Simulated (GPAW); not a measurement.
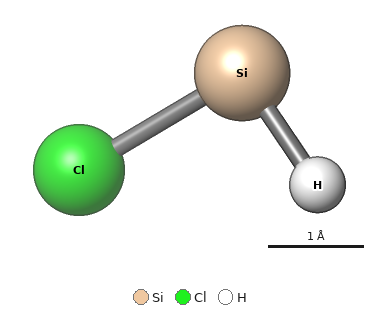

Fig. 1: The starting structure (ball-and-stick view, seen at a tilt).

# Molecular dynamics, with input and output: SiHCl

SiHCl, SMILES [SiH]Cl, computed with optB88-vdW/dzp, RKS, scalar-relativistic datasets (GPAW 26.7.0).

The geometry comes from this level: GFN2-xTB.

## The input (run_md.py)
```python
import numpy as np
from ase import units
from ase.io.zmatrix import parse_zmatrix
from ase.md.velocitydistribution import MaxwellBoltzmannDistribution, Stationary, ZeroRotation
from ase.md.verlet import VelocityVerlet
from gpaw import GPAW
from gpaw.utilities.adjust_cell import adjust_cell

atoms = parse_zmatrix("""
Si
Cl 1 2.063384
H 1 1.48347 2 97.25534
""")
adjust_cell(atoms, 4.5, h=0.2)

gpaw_calc = GPAW(mode='lcao',
                 basis='dzp',
                 h=0.2,
                 xc={'name': 'optB88-vdW', 'backend': 'libvdwxc'},
                 convergence={'energy': 0.001, 'density': 0.001, 'eigenstates': 1e-06},
                 maxiter=80,
                 symmetry='off',
                 legacy_gpaw=True,
                 txt='run.txt')
atoms.calc = gpaw_calc

rng = np.random.default_rng(280)
MaxwellBoltzmannDistribution(atoms, temperature_K=300, rng=rng)
Stationary(atoms)
ZeroRotation(atoms)
dyn = VelocityVerlet(atoms, timestep=0.25 * units.fs, trajectory='md.traj', logfile='-')
dyn.run(50)
```

Run on 1 thread of Arm Neoverse V1, 24 GiB of memory available, shared host.

Run as:
```bash
python run_md.py > run_md.log
```

## What the program printed
```
DeprecationWarning: Use thermalize_momenta
Time[ps]      Etot[eV]     Epot[eV]     Ekin[eV]    T[K]
0.0000         -27.5663     -27.7302       0.1638   422.5
0.0003         -27.5664     -27.7380       0.1716   442.5
0.0005         -27.5665     -27.7445       0.1780   459.0
0.0007         -27.5667     -27.7494       0.1827   471.2
0.0010         -27.5668     -27.7525       0.1857   478.9
0.0013         -27.5669     -27.7539       0.1869   482.1
0.0015         -27.5670     -27.7534       0.1864   480.6
0.0018         -27.5672     -27.7510       0.1838   473.9
0.0020         -27.5673     -27.7463       0.1790   461.7
0.0022         -27.5674     -27.7399       0.1725   444.7
0.0025         -27.5675     -27.7320       0.1645   424.1
0.0028         -27.5676     -27.7229       0.1553   400.4
0.0030         -27.5677     -27.7127       0.1450   374.0
0.0032         -27.5678     -27.7017       0.1340   345.5
0.0035         -27.5678     -27.6901       0.1222   315.2
0.0037         -27.5679     -27.6780       0.1101   283.9
0.0040         -27.5679     -27.6657       0.0978   252.2
0.0043         -27.5680     -27.6537       0.0857   221.0
0.0045         -27.5680     -27.6420       0.0740   190.7
0.0047         -27.5680     -27.6308       0.0628   161.9
0.0050         -27.5681     -27.6204       0.0523   134.9
0.0052         -27.5681     -27.6107       0.0427   110.0
0.0055         -27.5681     -27.6020       0.0339    87.4
0.0057         -27.5681     -27.5943       0.0262    67.5
0.0060         -27.5681     -27.5877       0.0196    50.4
0.0063         -27.5681     -27.5823       0.0142    36.6
0.0065         -27.5681     -27.5783       0.0102    26.2
0.0067         -27.5681     -27.5756       0.0075    19.3
0.0070         -27.5681     -27.5743       0.0062    16.0
0.0072         -27.5681     -27.5744       0.0063    16.3
0.0075         -27.5681     -27.5759       0.0078    20.2
0.0077         -27.5681     -27.5788       0.0107    27.5
0.0080         -27.5681     -27.5829       0.0148    38.2
0.0082         -27.5681     -27.5883       0.0202    52.1
0.0085         -27.5681     -27.5949       0.0268    69.0
0.0087         -27.5682     -27.6025       0.0343    88.6
0.0090         -27.5682     -27.6110       0.0428   110.4
0.0092         -27.5682     -27.6202       0.0520   134.1
0.0095         -27.5683     -27.6300       0.0617   159.2
0.0097         -27.5683     -27.6401       0.0718   185.1
0.0100         -27.5684     -27.6503       0.0820   211.3
0.0102         -27.5684     -27.6605       0.0921   237.5
0.0105         -27.5685     -27.6706       0.1021   263.2
0.0107         -27.5686     -27.6802       0.1116   287.8
0.0110         -27.5687     -27.6892       0.1205   310.8
0.0112         -27.5688     -27.6974       0.1286   331.5
0.0115         -27.5689     -27.7044       0.1356   349.6
0.0118         -27.5690     -27.7102       0.1412   364.2
0.0120         -27.5692     -27.7145       0.1453   374.7
0.0122         -27.5692     -27.7170       0.1478   381.1
0.0125         -27.5694     -27.7179       0.1486   383.1
```

## Trajectory as extended XYZ (Å, eV, eV/Å), 51 frames, from step=0 to step=50
```
3
Properties=species:S:1:pos:R:3:forces:R:3 step=0 time_fs=0.0 energy=-27.73017 temperature=422.5
Si    5.0620    4.8642    4.8000   -0.9935  -1.2462   0.0000
Cl    7.1254    4.8642    4.8000    0.9664   0.1422   0.0000
H     4.8746    6.3358    4.8000    0.0119   1.1352   0.0000
3
Properties=species:S:1:pos:R:3:forces:R:3 step=1 time_fs=0.2 energy=-27.73802 temperature=442.5
Si    5.0629    4.8641    4.8000   -1.0429  -1.1060   0.0000
Cl    7.1249    4.8640    4.8000    0.9787   0.1485   0.0000
H     4.8653    6.3447    4.8000    0.0386   0.9595   0.0000
3
Properties=species:S:1:pos:R:3:forces:R:3 step=2 time_fs=0.5 energy=-27.74452 temperature=459.0
Si    5.0639    4.8640    4.8000   -1.0955  -0.9480   0.0000
Cl    7.1244    4.8639    4.8000    0.9973   0.1612   0.0000
H     4.8560    6.3542    4.8000    0.0777   0.7895   0.0000
3
Properties=species:S:1:pos:R:3:forces:R:3 step=3 time_fs=0.8 energy=-27.74941 temperature=471.2
Si    5.0648    4.8638    4.8000   -1.1485  -0.7896   0.0000
Cl    7.1240    4.8637    4.8000    1.0153   0.1727   0.0000
H     4.8468    6.3642    4.8000    0.1114   0.6187   0.0000
3
Properties=species:S:1:pos:R:3:forces:R:3 step=4 time_fs=1.0 energy=-27.75251 temperature=478.9
Si    5.0656    4.8636    4.8000   -1.2015  -0.6330   0.0000
Cl    7.1235    4.8636    4.8000    1.0328   0.1832   0.0000
H     4.8376    6.3745    4.8000    0.1465   0.4590   0.0000
3
Properties=species:S:1:pos:R:3:forces:R:3 step=5 time_fs=1.2 energy=-27.75387 temperature=482.1
Si    5.0665    4.8634    4.8000   -1.2542  -0.4800   0.0000
Cl    7.1231    4.8634    4.8000    1.0499   0.1930   0.0000
H     4.8285    6.3851    4.8000    0.1691   0.3097   0.0000
3
Properties=species:S:1:pos:R:3:forces:R:3 step=6 time_fs=1.5 energy=-27.75342 temperature=480.6
Si    5.0673    4.8633    4.8000   -1.3061  -0.3324   0.0000
Cl    7.1227    4.8633    4.8000    1.0668   0.2021   0.0000
H     4.8195    6.3959    4.8000    0.1978   0.1545   0.0000
3
Properties=species:S:1:pos:R:3:forces:R:3 step=7 time_fs=1.8 energy=-27.75098 temperature=473.9
Si    5.0681    4.8631    4.8000   -1.3570  -0.1912   0.0000
Cl    7.1223    4.8631    4.8000    1.0832   0.2104   0.0000
H     4.8106    6.4068    4.8000    0.2356  -0.0133   0.0000
3
Properties=species:S:1:pos:R:3:forces:R:3 step=8 time_fs=2.0 energy=-27.74635 temperature=461.7
Si    5.0689    4.8628    4.8000   -1.4065  -0.0575   0.0000
Cl    7.1220    4.8630    4.8000    1.0987   0.2180   0.0000
H     4.8018    6.4177    4.8000    0.2810  -0.1726   0.0000
3
Properties=species:S:1:pos:R:3:forces:R:3 step=9 time_fs=2.2 energy=-27.73990 temperature=444.7
Si    5.0696    4.8626    4.8000   -1.4543   0.0676   0.0000
Cl    7.1216    4.8628    4.8000    1.1136   0.2250   0.0000
H     4.7933    6.4284    4.8000    0.3211  -0.2979   0.0000
3
Properties=species:S:1:pos:R:3:forces:R:3 step=10 time_fs=2.5 energy=-27.73196 temperature=424.1
Si    5.0703    4.8624    4.8000   -1.5002   0.1841   0.0000
Cl    7.1213    4.8627    4.8000    1.1281   0.2316   0.0000
H     4.7849    6.4390    4.8000    0.3442  -0.4119   0.0000
3
Properties=species:S:1:pos:R:3:forces:R:3 step=11 time_fs=2.8 energy=-27.72289 temperature=400.4
Si    5.0710    4.8622    4.8000   -1.5440   0.2921   0.0000
Cl    7.1210    4.8625    4.8000    1.1421   0.2377   0.0000
H     4.7767    6.4494    4.8000    0.3657  -0.5231   0.0000
3
Properties=species:S:1:pos:R:3:forces:R:3 step=12 time_fs=3.0 energy=-27.71275 temperature=374.0
Si    5.0716    4.8620    4.8000   -1.5855   0.3914   0.0000
Cl    7.1207    4.8624    4.8000    1.1555   0.2435   0.0000
H     4.7688    6.4594    4.8000    0.3886  -0.6348   0.0000
3
Properties=species:S:1:pos:R:3:forces:R:3 step=13 time_fs=3.2 energy=-27.70174 temperature=345.5
Si    5.0722    4.8618    4.8000   -1.6247   0.4820   0.0000
Cl    7.1204    4.8623    4.8000    1.1679   0.2492   0.0000
H     4.7611    6.4691    4.8000    0.4145  -0.7305   0.0000
3
Properties=species:S:1:pos:R:3:forces:R:3 step=14 time_fs=3.5 energy=-27.69009 temperature=315.2
Si    5.0728    4.8617    4.8000   -1.6616   0.5642   0.0000
Cl    7.1202    4.8622    4.8000    1.1792   0.2546   0.0000
H     4.7536    6.4783    4.8000    0.4506  -0.8203   0.0000
3
Properties=species:S:1:pos:R:3:forces:R:3 step=15 time_fs=3.8 energy=-27.67798 temperature=283.9
Si    5.0734    4.8615    4.8000   -1.6961   0.6382   0.0000
Cl    7.1199    4.8621    4.8000    1.1896   0.2595   0.0000
H     4.7464    6.4870    4.8000    0.4840  -0.8994   0.0000
3
Properties=species:S:1:pos:R:3:forces:R:3 step=16 time_fs=4.0 energy=-27.66573 temperature=252.2
Si    5.0739    4.8613    4.8000   -1.7281   0.7043   0.0000
Cl    7.1197    4.8619    4.8000    1.1992   0.2638   0.0000
H     4.7395    6.4952    4.8000    0.5035  -0.9670   0.0000
3
Properties=species:S:1:pos:R:3:forces:R:3 step=17 time_fs=4.2 energy=-27.65367 temperature=221.0
Si    5.0743    4.8612    4.8000   -1.7576   0.7630   0.0000
Cl    7.1196    4.8618    4.8000    1.2081   0.2676   0.0000
H     4.7328    6.5028    4.8000    0.5129  -1.0293   0.0000
3
Properties=species:S:1:pos:R:3:forces:R:3 step=18 time_fs=4.5 energy=-27.64196 temperature=190.7
Si    5.0747    4.8611    4.8000   -1.7847   0.8147   0.0000
Cl    7.1194    4.8617    4.8000    1.2162   0.2711   0.0000
H     4.7265    6.5098    4.8000    0.5296  -1.0800   0.0000
3
Properties=species:S:1:pos:R:3:forces:R:3 step=19 time_fs=4.8 energy=-27.63081 temperature=161.9
Si    5.0751    4.8610    4.8000   -1.8094   0.8597   0.0000
Cl    7.1192    4.8616    4.8000    1.2234   0.2742   0.0000
H     4.7205    6.5162    4.8000    0.5400  -1.1231   0.0000
3
Properties=species:S:1:pos:R:3:forces:R:3 step=20 time_fs=5.0 energy=-27.62037 temperature=134.9
Si    5.0755    4.8609    4.8000   -1.8318   0.8983   0.0000
Cl    7.1191    4.8615    4.8000    1.2298   0.2771   0.0000
H     4.7149    6.5218    4.8000    0.5533  -1.1625   0.0000
3
Properties=species:S:1:pos:R:3:forces:R:3 step=21 time_fs=5.2 energy=-27.61073 temperature=110.0
Si    5.0758    4.8608    4.8000   -1.8521   0.9308   0.0000
Cl    7.1190    4.8615    4.8000    1.2352   0.2799   0.0000
H     4.7095    6.5268    4.8000    0.5701  -1.1991   0.0000
3
Properties=species:S:1:pos:R:3:forces:R:3 step=22 time_fs=5.5 energy=-27.60200 temperature=87.4
Si    5.0761    4.8608    4.8000   -1.8699   0.9495   0.0000
Cl    7.1189    4.8614    4.8000    1.2363   0.2869   0.0000
H     4.7045    6.5311    4.8000    0.5888  -1.2366   0.0000
3
Properties=species:S:1:pos:R:3:forces:R:3 step=23 time_fs=5.8 energy=-27.59427 temperature=67.5
Si    5.0763    4.8608    4.8000   -1.8858   0.9728   0.0000
Cl    7.1189    4.8613    4.8000    1.2410   0.2881   0.0000
H     4.6999    6.5346    4.8000    0.6095  -1.2675   0.0000
3
Properties=species:S:1:pos:R:3:forces:R:3 step=24 time_fs=6.0 energy=-27.58767 temperature=50.4
Si    5.0765    4.8608    4.8000   -1.8999   0.9900   0.0000
Cl    7.1188    4.8612    4.8000    1.2444   0.2905   0.0000
H     4.6956    6.5374    4.8000    0.6275  -1.2870   0.0000
3
Properties=species:S:1:pos:R:3:forces:R:3 step=25 time_fs=6.2 energy=-27.58230 temperature=36.6
Si    5.0766    4.8608    4.8000   -1.9118   1.0021   0.0000
Cl    7.1188    4.8612    4.8000    1.2469   0.2928   0.0000
H     4.6917    6.5394    4.8000    0.6411  -1.3000   0.0000
3
Properties=species:S:1:pos:R:3:forces:R:3 step=26 time_fs=6.5 energy=-27.57826 temperature=26.2
Si    5.0767    4.8608    4.8000   -1.9217   1.0093   0.0000
Cl    7.1188    4.8611    4.8000    1.2485   0.2952   0.0000
H     4.6882    6.5406    4.8000    0.6500  -1.3081   0.0000
3
Properties=species:S:1:pos:R:3:forces:R:3 step=27 time_fs=6.8 energy=-27.57559 temperature=19.3
Si    5.0768    4.8609    4.8000   -1.9294   1.0116   0.0000
Cl    7.1188    4.8610    4.8000    1.2492   0.2976   0.0000
H     4.6851    6.5410    4.8000    0.6575  -1.3111   0.0000
3
Properties=species:S:1:pos:R:3:forces:R:3 step=28 time_fs=7.0 energy=-27.57431 temperature=16.0
Si    5.0768    4.8610    4.8000   -1.9344   1.0082   0.0000
Cl    7.1189    4.8610    4.8000    1.2488   0.2998   0.0000
H     4.6823    6.5407    4.8000    0.6641  -1.3087   0.0000
3
Properties=species:S:1:pos:R:3:forces:R:3 step=29 time_fs=7.2 energy=-27.57443 temperature=16.3
Si    5.0768    4.8611    4.8000   -1.9370   0.9984   0.0000
Cl    7.1189    4.8609    4.8000    1.2469   0.3021   0.0000
H     4.6800    6.5396    4.8000    0.6694  -1.3013   0.0000
3
Properties=species:S:1:pos:R:3:forces:R:3 step=30 time_fs=7.5 energy=-27.57594 temperature=20.2
Si    5.0767    4.8612    4.8000   -1.9386   0.9874   0.0000
Cl    7.1190    4.8609    4.8000    1.2451   0.3042   0.0000
H     4.6781    6.5376    4.8000    0.6735  -1.2884   0.0000
3
Properties=species:S:1:pos:R:3:forces:R:3 step=31 time_fs=7.8 energy=-27.57879 temperature=27.5
Si    5.0766    4.8613    4.8000   -1.9376   0.9704   0.0000
Cl    7.1191    4.8608    4.8000    1.2422   0.3065   0.0000
H     4.6765    6.5350    4.8000    0.6768  -1.2707   0.0000
3
Properties=species:S:1:pos:R:3:forces:R:3 step=32 time_fs=8.0 energy=-27.58295 temperature=38.2
Si    5.0765    4.8615    4.8000   -1.9343   0.9481   0.0000
Cl    7.1193    4.8608    4.8000    1.2382   0.3087   0.0000
H     4.6754    6.5315    4.8000    0.6786  -1.2491   0.0000
3
Properties=species:S:1:pos:R:3:forces:R:3 step=33 time_fs=8.2 energy=-27.58835 temperature=52.1
Si    5.0763    4.8617    4.8000   -1.9286   0.9204   0.0000
Cl    7.1194    4.8608    4.8000    1.2332   0.3108   0.0000
H     4.6747    6.5273    4.8000    0.6782  -1.2246   0.0000
3
Properties=species:S:1:pos:R:3:forces:R:3 step=34 time_fs=8.5 energy=-27.59491 temperature=69.0
Si    5.0761    4.8619    4.8000   -1.9204   0.8872   0.0000
Cl    7.1196    4.8608    4.8000    1.2272   0.3130   0.0000
H     4.6743    6.5224    4.8000    0.6746  -1.1920   0.0000
3
Properties=species:S:1:pos:R:3:forces:R:3 step=35 time_fs=8.8 energy=-27.60252 temperature=88.6
Si    5.0758    4.8621    4.8000   -1.9084   0.8372   0.0000
Cl    7.1198    4.8607    4.8000    1.2169   0.3194   0.0000
H     4.6744    6.5168    4.8000    0.6680  -1.1515   0.0000
3
Properties=species:S:1:pos:R:3:forces:R:3 step=36 time_fs=9.0 energy=-27.61102 temperature=110.4
Si    5.0755    4.8624    4.8000   -1.8950   0.7911   0.0000
Cl    7.1200    4.8607    4.8000    1.2086   0.3216   0.0000
H     4.6749    6.5105    4.8000    0.6569  -1.1021   0.0000
3
Properties=species:S:1:pos:R:3:forces:R:3 step=37 time_fs=9.2 energy=-27.62025 temperature=134.1
Si    5.0752    4.8626    4.8000   -1.8791   0.7383   0.0000
Cl    7.1202    4.8607    4.8000    1.1993   0.3244   0.0000
H     4.6758    6.5035    4.8000    0.6446  -1.0461   0.0000
3
Properties=species:S:1:pos:R:3:forces:R:3 step=38 time_fs=9.5 energy=-27.63000 temperature=159.2
Si    5.0748    4.8629    4.8000   -1.8605   0.6789   0.0000
Cl    7.1205    4.8607    4.8000    1.1892   0.3271   0.0000
H     4.6771    6.4959    4.8000    0.6327  -0.9774   0.0000
3
Properties=species:S:1:pos:R:3:forces:R:3 step=39 time_fs=9.8 energy=-27.64009 temperature=185.1
Si    5.0744    4.8632    4.8000   -1.8391   0.6125   0.0000
Cl    7.1207    4.8607    4.8000    1.1780   0.3299   0.0000
H     4.6787    6.4877    4.8000    0.6196  -0.9067   0.0000
3
Properties=species:S:1:pos:R:3:forces:R:3 step=40 time_fs=10.0 energy=-27.65033 temperature=211.3
Si    5.0739    4.8635    4.8000   -1.8148   0.5388   0.0000
Cl    7.1210    4.8607    4.8000    1.1659   0.3326   0.0000
H     4.6807    6.4789    4.8000    0.6055  -0.8306   0.0000
3
Properties=species:S:1:pos:R:3:forces:R:3 step=41 time_fs=10.2 energy=-27.66054 temperature=237.5
Si    5.0734    4.8638    4.8000   -1.7875   0.4573   0.0000
Cl    7.1214    4.8608    4.8000    1.1528   0.3352   0.0000
H     4.6831    6.4697    4.8000    0.5922  -0.7521   0.0000
3
Properties=species:S:1:pos:R:3:forces:R:3 step=42 time_fs=10.5 energy=-27.67056 temperature=263.2
Si    5.0728    4.8642    4.8000   -1.7571   0.3679   0.0000
Cl    7.1217    4.8608    4.8000    1.1386   0.3375   0.0000
H     4.6858    6.4600    4.8000    0.5753  -0.6690   0.0000
3
Properties=species:S:1:pos:R:3:forces:R:3 step=43 time_fs=10.8 energy=-27.68019 temperature=287.8
Si    5.0723    4.8645    4.8000   -1.7234   0.2701   0.0000
Cl    7.1220    4.8608    4.8000    1.1233   0.3396   0.0000
H     4.6889    6.4500    4.8000    0.5657  -0.5737   0.0000
3
Properties=species:S:1:pos:R:3:forces:R:3 step=44 time_fs=11.0 energy=-27.68917 temperature=310.8
Si    5.0716    4.8648    4.8000   -1.6865   0.1639   0.0000
Cl    7.1224    4.8608    4.8000    1.1072   0.3413   0.0000
H     4.6923    6.4395    4.8000    0.5536  -0.4725   0.0000
3
Properties=species:S:1:pos:R:3:forces:R:3 step=45 time_fs=11.2 energy=-27.69737 temperature=331.5
Si    5.0710    4.8652    4.8000   -1.6462   0.0492   0.0000
Cl    7.1228    4.8609    4.8000    1.0901   0.3428   0.0000
H     4.6960    6.4288    4.8000    0.5361  -0.3600   0.0000
3
Properties=species:S:1:pos:R:3:forces:R:3 step=46 time_fs=11.5 energy=-27.70444 temperature=349.6
Si    5.0703    4.8655    4.8000   -1.6026  -0.0741   0.0000
Cl    7.1232    4.8609    4.8000    1.0720   0.3437   0.0000
H     4.7001    6.4179    4.8000    0.5101  -0.2440   0.0000
3
Properties=species:S:1:pos:R:3:forces:R:3 step=47 time_fs=11.8 energy=-27.71024 temperature=364.2
Si    5.0696    4.8659    4.8000   -1.5557  -0.2059   0.0000
Cl    7.1236    4.8610    4.8000    1.0530   0.3439   0.0000
H     4.7045    6.4068    4.8000    0.4823  -0.1038   0.0000
3
Properties=species:S:1:pos:R:3:forces:R:3 step=48 time_fs=12.0 energy=-27.71446 temperature=374.7
Si    5.0688    4.8662    4.8000   -1.5056  -0.3459   0.0000
Cl    7.1241    4.8610    4.8000    1.0331   0.3435   0.0000
H     4.7091    6.3957    4.8000    0.4507   0.0366   0.0000
3
Properties=species:S:1:pos:R:3:forces:R:3 step=49 time_fs=12.2 energy=-27.71701 temperature=381.1
Si    5.0680    4.8665    4.8000   -1.4525  -0.4935   0.0000
Cl    7.1245    4.8611    4.8000    1.0123   0.3426   0.0000
H     4.7141    6.3846    4.8000    0.4201   0.1816   0.0000
3
Properties=species:S:1:pos:R:3:forces:R:3 step=50 time_fs=12.5 energy=-27.71794 temperature=383.1
Si    5.0672    4.8669    4.8000   -1.3968  -0.6478   0.0000
Cl    7.1250    4.8612    4.8000    0.9904   0.3415   0.0000
H     4.7192    6.3736    4.8000    0.3913   0.3297   0.0000
```

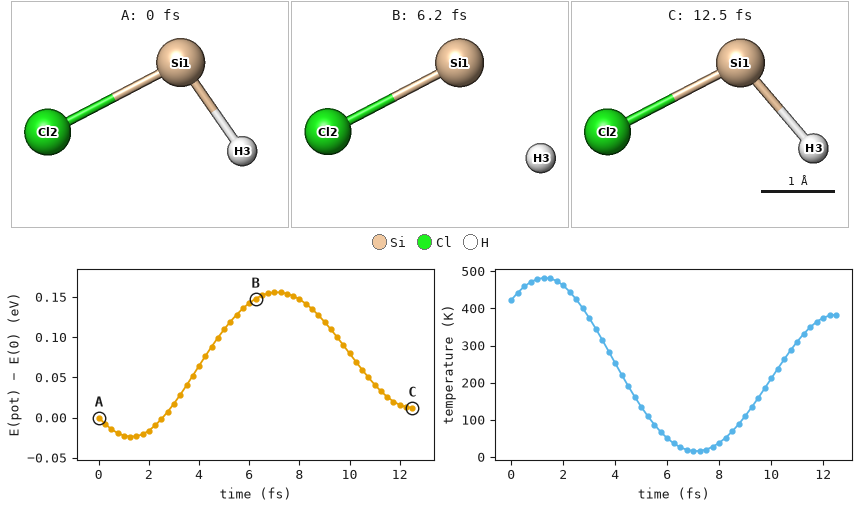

Fig. 2: Frames of the molecular dynamics (ball-and-stick, seen on its broad side) above the curves, on which the letters mark them. The trajectory kept here has 51 frames over 12.5 fs. The temperature starts at 423 K, ranges from 16 to 482 K and averages 173 K over the second half. The potential energy ends 0.012 eV above its first value. After an unweighted best fit of the last frame on the first, the root-mean-square displacement is 0.07 Å.

## Summary

```json
{"quantity": "outcome", "value": "finished"}
{"quantity": "mean temperature over the second half", "value": "173 K"}
{"quantity": "trajectory", "value": "51 frames kept, 12.5 fs"}
{"quantity": "basis functions (step not recorded)", "value": "31"}
{"quantity": "wall time", "value": "5.4 min"}
{"quantity": "peak memory", "value": "0.59 GiB"}
```

Settings chosen away from the usual ones: conv set to {"energy": 0.001, "density": 0.001, "eigenstates": 1e-06}. So short a trajectory is not equilibrated.
